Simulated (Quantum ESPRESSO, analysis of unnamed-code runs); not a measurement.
## Si (Fd-3m):C_Si (0), modes by finite differences (Quantum ESPRESSO)

Aim: the highest vibrational modes at C_Si in Si (Fd-3m), charge 0, from forces under small displacements. Model: a cell of 54 host atoms with 1 Si taken out and 1 C put in.

Main program and level: Quantum ESPRESSO 7.5; Quantum ESPRESSO plane-wave DFT, LDA, GBRV 1.5 LDA potentials; relaxation and finite-displacement force constants of a defect supercell.

### 1. The starting structure

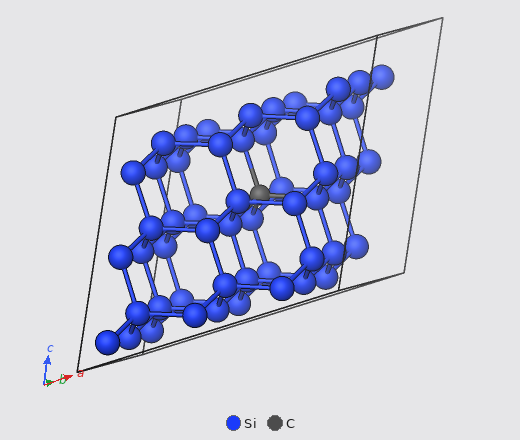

The starting structure, seen slightly off an axis (silicon blue, carbon dark grey).

The cell holds 54 atoms: 53 Si and 1 C. Cell: a = 11.456 Å, b = 11.456 Å, c = 11.456 Å, α = 60.0°, β = 60.0°, γ = 60.0°. It derives from Si. Nearest the centre at fractional (0.417, 0.417, 0.417): C28 at 0.01 Å, Si33 at 2.31 Å, Si29 at 2.33 Å, Si27 at 2.33 Å, Si45 at 2.33 Å, Si34 at 3.79 Å, Si16 at 3.79 Å, Si26 at 3.81 Å.

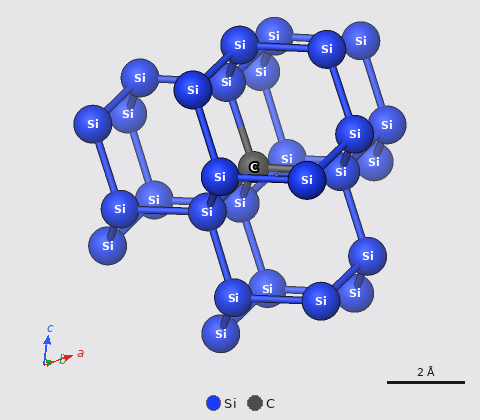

The atoms within 5 Å of the centre.

The host's cell was relaxed beforehand at this level; the supercell's shortest repeat is 11.5 Å, and it is sampled at the zone centre.

### 2. Relaxation

Harmonic modes want a structure without forces; the start is slightly displaced and has no symmetry.

The input, pw.in:

```
&CONTROL
  calculation = 'relax'
  prefix = 'pwscf'
  outdir = './tmp'
  pseudo_dir = './pseudo'
  tprnfor = .true.
  disk_io = 'low'
  nstep = 90
  forc_conv_thr = 0.00047
  etot_conv_thr = 0.0001
/
&SYSTEM
  ibrav = 0
  nat = 54
  ntyp = 2
  ecutwfc = 45
  ecutrho = 360
  nbnd = 116
  occupations = 'smearing'
  smearing = 'fd'
  degauss = 0.00073499
  nosym = .true.
/
&ELECTRONS
  conv_thr = 5d-08
  electron_maxstep = 100
  mixing_beta = 0.5
/
&IONS
  ion_dynamics = 'bfgs'
/
ATOMIC_SPECIES
Si    28.0850 si_lda_v1.uspp.F.UPF
C     12.0110 c_lda_v1.2.uspp.F.UPF
CELL_PARAMETERS angstrom
   0.0000000000    8.1005831178    8.1005831178
   8.1005831178    0.0000000000    8.1005831178
   8.1005831178    8.1005831178    0.0000000000
ATOMIC_POSITIONS crystal
Si     0.0000216443   -0.0005292705    0.0005315484
Si     0.0828188097    0.0820116066    0.0830059346
Si     0.0007294522   -0.0016408802    0.3350855825
Si     0.0846917577    0.0826357632    0.4162152919
Si    -0.0009861643    0.0009319982    0.6659298660
Si     0.0810213391    0.0847979520    0.7498228872
Si    -0.0011388532    0.3310618116   -0.0012490077
Si     0.0826286702    0.4178736351    0.0816910423
Si    -0.0026483665    0.3313213692    0.3356355563
Si     0.0838920903    0.4163177261    0.4160180996
Si     0.0000683871    0.3314530043    0.6657136149
Si     0.0843167822    0.4141878909    0.7509810368
Si     0.0003085992    0.6652774037    0.0013290419
Si     0.0835980808    0.7498533584    0.0832731344
Si     0.0024628037    0.6667200215    0.3310115199
Si     0.0856719440    0.7478823994    0.4159193908
Si     0.0031517607    0.6649263964    0.6672191143
Si     0.0850466310    0.7493545691    0.7484246854
Si     0.3340788121   -0.0008686502    0.0005190788
Si     0.4167551906    0.0819936730    0.0859085483
Si     0.3328341306    0.0007348680    0.3329746208
Si     0.4170478401    0.0825888602    0.4152127897
Si     0.3323361184   -0.0014535860    0.6697845104
Si     0.4161566349    0.0801539645    0.7517079149
Si     0.3348359084    0.3341583962   -0.0016827231
Si     0.4153841727    0.4172666618    0.0840099202
Si     0.3345792620    0.3312948229    0.3349085523
C      0.4171624634    0.4159472371    0.4168237657
Si     0.3324738541    0.3341714780    0.6654632071
Si     0.4187616987    0.4157809707    0.7500643084
Si     0.3336598423    0.6657108149    0.0009111446
Si     0.4162276765    0.7515192501    0.0837623251
Si     0.3332864563    0.6635874648    0.3340221642
Si     0.4174359858    0.7475642682    0.4153335421
Si     0.3344897136    0.6639701691    0.6696669438
Si     0.4178909867    0.7496886018    0.7491560303
Si     0.6672897132    0.0006777172   -0.0010043715
Si     0.7484882896    0.0846984222    0.0829309670
Si     0.6658982661    0.0012495495    0.3321491252
Si     0.7518727995    0.0818174450    0.4165938611
Si     0.6659269563    0.0005200783    0.6663119588
Si     0.7511380464    0.0828671641    0.7467669054
Si     0.6678046209    0.3289620998    0.0004297264
Si     0.7492377915    0.4188713474    0.0825299193
Si     0.6662790673    0.3360340046    0.3308751469
Si     0.7483506481    0.4178088028    0.4181941664
Si     0.6669289639    0.3351053096    0.6645986618
Si     0.7497207656    0.4154769394    0.7501844442
Si     0.6672271979    0.6684338740   -0.0029265185
Si     0.7510493076    0.7489753658    0.0840726407
Si     0.6664884269    0.6658075162    0.3329066439
Si     0.7493675014    0.7500771280    0.4166042767
Si     0.6687274316    0.6676687508    0.6631118502
Si     0.7499578417    0.7506667917    0.7480902733
K_POINTS gamma
```

Run with:

```
$ OMP_NUM_THREADS=1 mpirun -n 4 pw.x -in pw.in > pw.out
```

The program printed:

```text
[shortened: banners, details of potentials and solvers, and blank lines are left out]
     gamma-point specific algorithms are used
     bravais-lattice index     =            0
     lattice parameter (alat)  =      21.6486  a.u.
     unit-cell volume          =    7174.2325 (a.u.)^3
     number of atoms/cell      =           54
     number of atomic types    =            2
     number of electrons       =       216.00
     number of Kohn-Sham states=          116
     kinetic-energy cutoff     =      45.0000  Ry
     charge density cutoff     =     360.0000  Ry
     scf convergence threshold =      5.0E-08
     mixing beta               =       0.5000
     number of iterations used =            8  plain     mixing
     energy convergence thresh.=      1.0E-04
     force convergence thresh. =      4.7E-04
     Exchange-correlation= SLA  PZ   NOGX NOGC
                           (   1   1   0   0   0   0   0)
     nstep                     =           90
     crystal axes: (cart. coord. in units of alat)
               a(1) = (   0.000000   0.707107   0.707107 )
               a(2) = (   0.707107   0.000000   0.707107 )
               a(3) = (   0.707107   0.707107   0.000000 )
     PseudoPot. # 1 for Si read from file:
     si_lda_v1.uspp.F.UPF
     Pseudo is Ultrasoft + core correction, Zval =  4.0
[...]
PseudoPot. # 2 for C  read from file:
     c_lda_v1.2.uspp.F.UPF
     Pseudo is Ultrasoft + core correction, Zval =  4.0
     atomic species   valence    mass     pseudopotential
     Si                4.00    28.08500     Si( 1.00)
     C                 4.00    12.01100     C ( 1.00)
     No symmetry found
     site n.     atom                  positions (alat units)
         1        Si     tau(   1) = (   0.0000016   0.0003912  -0.0003589  )
         2        Si     tau(   2) = (   0.1166850   0.1172558   0.1165527  )
         3        Si     tau(   3) = (   0.2357810   0.2374571  -0.0006445  )
         4        Si     tau(   4) = (   0.3527410   0.3541948   0.1183184  )
[...]
number of k points=     1  Fermi-Dirac smearing, width (Ry)=  0.0007
                       cart. coord. in units 2pi/alat
        k(    1) = (   0.0000000   0.0000000   0.0000000), wk =   2.0000000
     Dense  grid:   413775 G-vectors     FFT dimensions: ( 135, 135, 135)
     Smooth grid:   146111 G-vectors     FFT dimensions: (  96,  96,  96)
     starting charge     215.9680, renormalised to     216.0000
     Self-consistent Calculation
     iteration #  1     ecut=    45.00 Ry     beta= 0.50
     total energy              =    -520.28858743 Ry
     estimated scf accuracy    <       2.27334792 Ry
     iteration #  2     ecut=    45.00 Ry     beta= 0.50
     total energy              =    -520.21725946 Ry
     estimated scf accuracy    <       0.79732626 Ry
     iteration #  3     ecut=    45.00 Ry     beta= 0.50
     total energy              =    -520.20468140 Ry
     estimated scf accuracy    <       0.96366282 Ry
[...]
c_bands:  1 eigenvalues not converged
[...]
c_bands:  1 eigenvalues not converged
[...]
estimated scf accuracy    <       0.00000208 Ry
[... 117 further cycles ...]
     iteration #  5     ecut=    45.00 Ry     beta= 0.50
     total energy              =    -520.53572337 Ry
     estimated scf accuracy    <          9.7E-09 Ry
     iteration #  6     ecut=    45.00 Ry     beta= 0.50
     total energy              =    -520.53572337 Ry
     estimated scf accuracy    <          2.4E-09 Ry
     iteration #  7     ecut=    45.00 Ry     beta= 0.50
     End of self-consistent calculation
          k = 0.0000 0.0000 0.0000 ( 18331 PWs)   bands (ev):
    -6.4974  -5.5864  -4.4662  -4.4660  -4.4658  -4.4535  -4.3781  -4.3777
    -4.3773  -4.0993  -3.9109  -3.9108  -3.9107  -3.8660  -3.8658  -3.1566
    -2.5646  -2.5631  -2.5624  -2.5032  -2.5024  -2.5016  -2.4888  -2.4882
    -2.4879  -2.4407  -2.4393  -0.9972  -0.7379  -0.7369  -0.7361  -0.6218
[...]
the Fermi energy is     6.3258 ev
!    total energy              =    -520.53572337 Ry
     estimated scf accuracy    <          2.0E-10 Ry
     smearing contrib. (-TS)   =      -0.00000198 Ry
     internal energy E=F+TS    =    -520.53572139 Ry
     The total energy is F=E-TS. E is the sum of the following terms:
     one-electron contribution =     131.61774486 Ry
     hartree contribution      =      34.89312617 Ry
     xc contribution           =    -232.60284289 Ry
     ewald contribution        =    -454.44374953 Ry
     convergence has been achieved in   7 iterations
     Forces acting on atoms (cartesian axes, Ry/au):
     atom    1 type  1   force =    -0.00029453   -0.00043277   -0.00027436
     atom    2 type  1   force =    -0.00028305   -0.00022942   -0.00024114
     atom    3 type  1   force =     0.00022474   -0.00018453    0.00002007
     atom    4 type  1   force =     0.00029784    0.00042943   -0.00026412
[...]
Total force =     0.002298     Total SCF correction =     0.000020
     Energy error            =      1.0E-05 Ry
     Gradient error          =      5.5E-04 Ry/Bohr
     number of scf cycles    =  16
     number of bfgs steps    =  15
     energy             old  =    -520.5357129364 Ry
     energy             new  =    -520.5357233704 Ry
     CASE: energy            _new < energy            _old
     new trust radius        =       0.0024980713 bohr
     new conv_thr            =       0.0000000005 Ry
ATOMIC_POSITIONS (crystal)
Si               0.0001220864       -0.0004062532       -0.0000785210
Si               0.0836228386        0.0828918377        0.0833055404
Si               0.0003732222       -0.0006197622        0.3330377802
Si               0.0836329950        0.0828204716        0.4161285934
[...]
Self-consistent Calculation
     iteration #  1     ecut=    45.00 Ry     beta= 0.50
     total energy              =    -520.53573153 Ry
     estimated scf accuracy    <       0.00000464 Ry
     iteration #  2     ecut=    45.00 Ry     beta= 0.50
     total energy              =    -520.53573202 Ry
     estimated scf accuracy    <       0.00000122 Ry
     iteration #  3     ecut=    45.00 Ry     beta= 0.50
     total energy              =    -520.53573214 Ry
     estimated scf accuracy    <       0.00000040 Ry
[...]
estimated scf accuracy    <       0.00000009 Ry
     iteration #  5     ecut=    45.00 Ry     beta= 0.50
     total energy              =    -520.53573220 Ry
     estimated scf accuracy    <          9.4E-09 Ry
     iteration #  6     ecut=    45.00 Ry     beta= 0.50
     total energy              =    -520.53573220 Ry
     estimated scf accuracy    <          2.9E-09 Ry
     iteration #  7     ecut=    45.00 Ry     beta= 0.50
     End of self-consistent calculation
          k = 0.0000 0.0000 0.0000 ( 18331 PWs)   bands (ev):
    -6.5007  -5.5874  -4.4659  -4.4658  -4.4657  -4.4543  -4.3773  -4.3771
    -4.3768  -4.1008  -3.9109  -3.9108  -3.9107  -3.8652  -3.8651  -3.1576
    -2.5646  -2.5636  -2.5627  -2.5022  -2.5015  -2.5009  -2.4892  -2.4887
    -2.4884  -2.4400  -2.4387  -0.9982  -0.7385  -0.7376  -0.7365  -0.6217
[...]
the Fermi energy is     6.3259 ev
!    total energy              =    -520.53573220 Ry
     estimated scf accuracy    <          1.8E-10 Ry
     smearing contrib. (-TS)   =      -0.00000196 Ry
     internal energy E=F+TS    =    -520.53573024 Ry
     The total energy is F=E-TS. E is the sum of the following terms:
     one-electron contribution =     131.60814241 Ry
     hartree contribution      =      34.89778265 Ry
     xc contribution           =    -232.60295941 Ry
     ewald contribution        =    -454.43869589 Ry
     convergence has been achieved in   7 iterations
     Forces acting on atoms (cartesian axes, Ry/au):
     atom    1 type  1   force =    -0.00025813   -0.00030501   -0.00027213
     atom    2 type  1   force =    -0.00020294   -0.00016242   -0.00018213
     atom    3 type  1   force =     0.00010953    0.00000274   -0.00010121
     atom    4 type  1   force =     0.00022163    0.00026699   -0.00018529
[...]
Total force =     0.001756     Total SCF correction =     0.000017
     Energy error            =      8.8E-06 Ry
     Gradient error          =      4.1E-04 Ry/Bohr
     bfgs converged in  17 scf cycles and  16 bfgs steps
     (criteria: energy <  1.0E-04 Ry, force <  4.7E-04 Ry/Bohr)
     End of BFGS Geometry Optimization
     Final energy             =    -520.5357322029 Ry
Begin final coordinates
ATOMIC_POSITIONS (crystal)
Si               0.0001220864       -0.0004062532       -0.0000785210
Si               0.0836228386        0.0828918377        0.0833055404
Si               0.0003732222       -0.0006197622        0.3330377802
Si               0.0836329950        0.0828204716        0.4161285934
[...]
End final coordinates
   JOB DONE.
```

Wall time 9.3 min (4 MPI ranks of Arm Neoverse V1, shared host); peak memory 2.8 GiB; 37 min of CPU time.

Step by step:

```csv
step,energy less that of the first step (eV)
0,0.0000
1,-0.5647
2,-1.0427
3,-1.5549
4,-1.8298
5,-1.8701
6,-1.9088
7,-1.9145
8,-1.9165
9,-1.9175
10,-1.9179
11,-1.9181
12,-1.9183
13,-1.9187
14,-1.9189
15,-1.9191
16,-1.9192
```

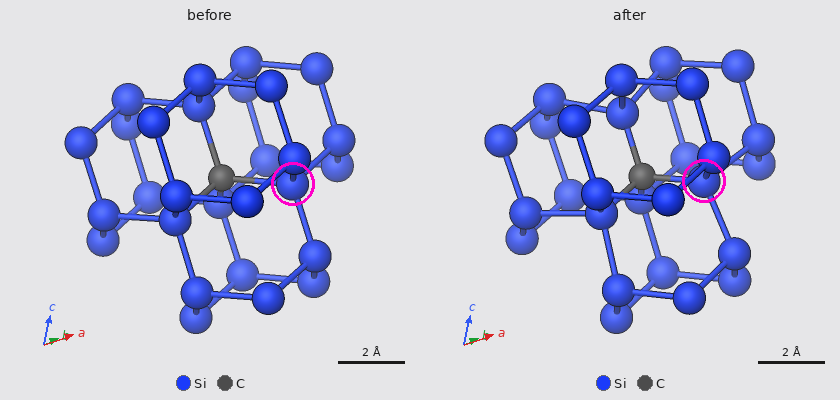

Before and after: the atoms that start within 5 Å of the centre. Si45, which moves most, is ringed if it is among them.

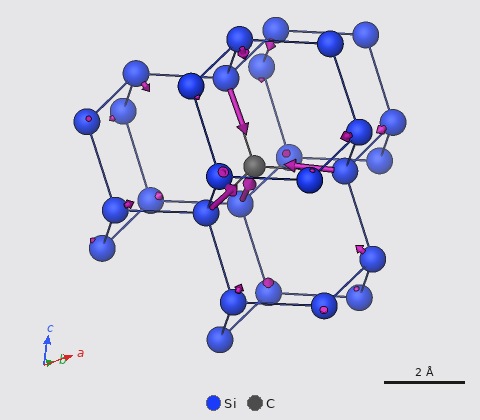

Displacements in the relaxation near the centre, exaggerated; the longest in the cell stands for 0.31 Å.

The atoms that moved most (Å):

```csv
atom,dx,dy,dz,length
Si45,0.175,-0.162,-0.203,0.313
Si27,0.181,0.159,0.186,0.304
Si29,-0.183,-0.164,0.177,0.303
Si33,-0.170,0.181,-0.159,0.295
Si24,0.002,-0.057,0.076,0.095
Si40,0.056,-0.066,-0.009,0.087
Si32,-0.027,0.053,-0.061,0.085
Si30,-0.048,-0.066,-0.008,0.082
```

From the first step to the last the energy fell by 1.919 eV, and the largest move was 0.31 Å (Si45).

### 3. Displaced atoms

Forces at +u and −u give one row of force constants by a central difference; the threshold is tighter, since small differences of forces are read.

5 atoms, the light atom and those nearest to it (Si27, C28, Si29, Si33 and Si45) are moved by ±0.015 Å along x, y and z, one at a time: 30 runs. The first:

The input, pw.in:

```
&CONTROL
  calculation = 'scf'
  prefix = 'pwscf'
  outdir = './tmp'
  pseudo_dir = './pseudo'
  tprnfor = .true.
  disk_io = 'low'
/
&SYSTEM
  ibrav = 0
  nat = 54
  ntyp = 2
  ecutwfc = 45
  ecutrho = 360
  nbnd = 116
  occupations = 'smearing'
  smearing = 'fd'
  degauss = 0.00073499
  nosym = .true.
/
&ELECTRONS
  conv_thr = 1d-09
  electron_maxstep = 100
  mixing_beta = 0.5
  startingpot = 'file'
  startingwfc = 'file'
/
ATOMIC_SPECIES
Si    28.0850 si_lda_v1.uspp.F.UPF
C     12.0110 c_lda_v1.2.uspp.F.UPF
CELL_PARAMETERS angstrom
   0.0000000000    8.1005831178    8.1005831178
   8.1005831178    0.0000000000    8.1005831178
   8.1005831178    8.1005831178    0.0000000000
ATOMIC_POSITIONS crystal
Si     0.0001220864   -0.0004062532   -0.0000785210
Si     0.0836228386    0.0828918377    0.0833055404
[... 13 atom lines left out ...]
Si     0.0897572881    0.7428033103    0.4166348709
[... 10 atom lines left out ...]
Si     0.3438150569    0.3449949887    0.3453489755
C      0.4167854990    0.4159776470    0.4167436943
Si     0.3446011736    0.3439420613    0.6330736594
[... 3 atom lines left out ...]
Si     0.3451188428    0.6321354749    0.3445476938
[... 11 atom lines left out ...]
Si     0.6329487836    0.3442431452    0.3442381379
[... 8 atom lines left out ...]
Si     0.7503833801    0.7496154900    0.7492882392
K_POINTS gamma
```

The program printed:

```text
[shortened: banners, details of potentials and solvers, and blank lines are left out]
[banner, memory and clock lines left out]
     gamma-point specific algorithms are used
     bravais-lattice index     =            0
     lattice parameter (alat)  =      21.6486  a.u.
     unit-cell volume          =    7174.2325 (a.u.)^3
     number of atoms/cell      =           54
     number of atomic types    =            2
     number of electrons       =       216.00
     number of Kohn-Sham states=          116
     kinetic-energy cutoff     =      45.0000  Ry
     charge density cutoff     =     360.0000  Ry
     scf convergence threshold =      1.0E-09
     mixing beta               =       0.5000
     number of iterations used =            8  plain     mixing
     Exchange-correlation= SLA  PZ   NOGX NOGC
                           (   1   1   0   0   0   0   0)
     crystal axes: (cart. coord. in units of alat)
               a(1) = (   0.000000   0.707107   0.707107 )
[...]
The initial density is read from file :
     ./tmp/pwscf.save/charge-density
     Self-consistent Calculation
     iteration #  1     ecut=    45.00 Ry     beta= 0.50
     total energy              =    -520.53442947 Ry
     estimated scf accuracy    <       0.00322777 Ry
     iteration #  2     ecut=    45.00 Ry     beta= 0.50
[...]
total energy              =    -520.53562737 Ry
     estimated scf accuracy    <          1.1E-09 Ry
     iteration # 11     ecut=    45.00 Ry     beta= 0.50
[...]
k = 0.0000 0.0000 0.0000 ( 18331 PWs)   bands (ev):
    -6.5160  -5.5902  -4.4678  -4.4652  -4.4635  -4.4541  -4.3781  -4.3767
[...]
the Fermi energy is     6.3260 ev
!    total energy              =    -520.53562737 Ry
     estimated scf accuracy    <          2.4E-10 Ry
[...]
convergence has been achieved in  11 iterations
     Forces acting on atoms (cartesian axes, Ry/au):
     atom    1 type  1   force =    -0.00026220   -0.00033716   -0.00030379
[...]
Total force =     0.008677     Total SCF correction =     0.000028
```

Elapsed: 40 s, on 4 MPI ranks; peak memory 2.2 GiB; 2.7 min of CPU time.

Force on C28 when it is itself moved (eV/Å):

```csv
move,Fx,Fy,Fz
−x,0.1689,-0.0038,0.0021
+x,-0.1720,-0.0029,0.0019
−y,-0.0020,0.1671,0.0021
+y,-0.0011,-0.1737,0.0020
−z,-0.0015,-0.0033,0.1725
+z,-0.0016,-0.0034,-0.1685
```

The 30 runs took 20 min together.

### 4. The modes

The force constants among the moved atoms are symmetrised, corrected on the diagonal by the sum over all atoms, weighted by the masses and diagonalised.

Frequencies (cm⁻¹): 244, 244, 245, 330, 330, 330, 349, 349, 349, 365, 366, 378, 553, 554, 554.

The highest, neighbours within 1.3 cm⁻¹ together:

```csv
mode (cm⁻¹),modes,mostly on,share
554,3,C28,0.80
378,1,4 Si atoms,1.00
366,2,4 Si atoms,1.00
349,3,4 Si atoms,0.99
330,3,4 Si atoms,1.00
```

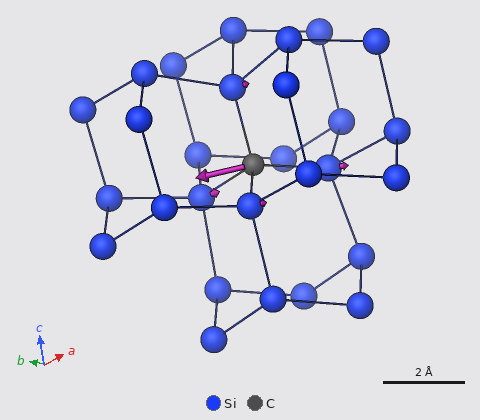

Displacements in the mode at 554 cm⁻¹; arrows are exaggerated.

With one mass changed (modes that lie mostly on that atom and can be followed):

```csv
atom,new mass (u),mode (cm⁻¹),with the new mass (cm⁻¹),old over new
C28,13.003,554,537,1.032
C28,13.003,554,537,1.032
C28,13.003,553,536,1.032
```

### 5. Outcome

| Item | Value |
| --- | --- |
| atoms displaced | 5 |
| highest modes | 554 (3 modes), 378, 366 (2 modes), 349 (3 modes) cm⁻¹ |
| highest mode lies on | C28, share 0.80 |

**Reading.** The highest mode lies at 554 cm⁻¹, with a share of 0.80 on C28. In the relaxed cell the nearest neighbours of C28 are Si33 at 2.02 Å, Si45 at 2.02 Å and Si27 at 2.02 Å. A mass of 13.00 u on C28 moves the 554 cm⁻¹ mode to 537 cm⁻¹, a ratio of 1.032 against 1.040 for the atom alone on a fixed wall. The host's spectrum isn't part of this session; modes inside it are discrete here only because the other atoms are held. The runs told in this session's steps took 29 min of wall time together, on 4 MPI ranks. Limits: harmonic modes at zero temperature, one cell at the zone centre, and LDA's own bond lengths, which move frequencies by a few per cent; hydrogen in a bridge or a short hydrogen bond is strongly anharmonic, and modes on the outer displaced atoms depend on the cut.

[Logs are printed without paths, hosts, clocks, repeated set-up lines and the standing remarks that a program may print on its own settings, such as how far it seeks lower states.]

[Hosts, paths, dates, database ids (printed as entryN), source tags and the programs' standing remarks are cut or masked in the printed files.]
